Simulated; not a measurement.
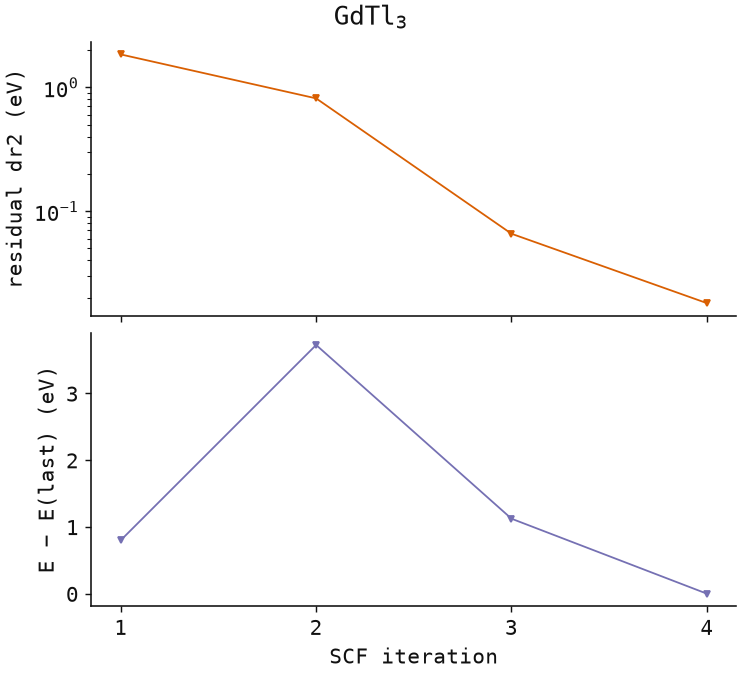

The plot shows the SCF iterations of a calculation: density residual dr2, Harris–Foulkes energy less its last value.

Program: an electronic-structure code.

```
crystal:
  lattice:
    - [4.6899983482, 0.0, 0.0]
    - [0.0, 4.6899983482, 0.0]
    - [0.0, 0.0, 4.6899983482]
  atoms:
    - { symbol: Gd, position: [0.0, 0.0, 0.0], spin: 7.87, spin_axis: [1.0, 0.0, 0.0] }
    - { symbol: Tl, position: [0.0, 0.5, 0.5] }
    - { symbol: Tl, position: [0.5, 0.5, 0.0] }
    - { symbol: Tl, position: [0.5, 0.0, 0.5] }
basis:
  ecutwfc: 420
  ecutrho_ratio: 4
kpoints:
  mp_grid: { grid: [6, 6, 6] }
hamiltonian:
  xc: lda
  hubbard: { sites: [{ species: Gd, l: f, u_eff: 6.0 }] }
scf:
  occupations: { method: gaussian, width: 0.05 }
  lower_state_search: "off"
output:
  forces: true
  stress: false
  eigenvalues: true
  populations: true
  hubbard: { sites: [{ species: Gd, l: f }] }
magnetization:
  noncollinear: true
  spin_orbit: false
  spin_spiral: { q: [0.0, 0.375, 0.0] }
```

Command:
```bash
dft run input.yaml --threads 4 --pin off --max-ram 9216MiB --backend cpu --events-out ev --progress --plain --runs-dir out
```

Was self-consistency reached?

It was still iterating, at step 4, when the time limit ended it. The residual is still falling at the last step (down to 0.018). From the first spectrum the program read the system as a metal and chose the Kerker preconditioner.

Read the residual at the first and at the last step drawn.

It starts near 1.8 and ends near 0.018 eV.

Time and hardware: the LDA+U single point behind this (4 atoms in its input) was stopped at its time limit after 84 s of wall time on 4 threads of Arm Neoverse V1, with a peak memory of 3.8 GiB. The host was shared, and the program was a development build.
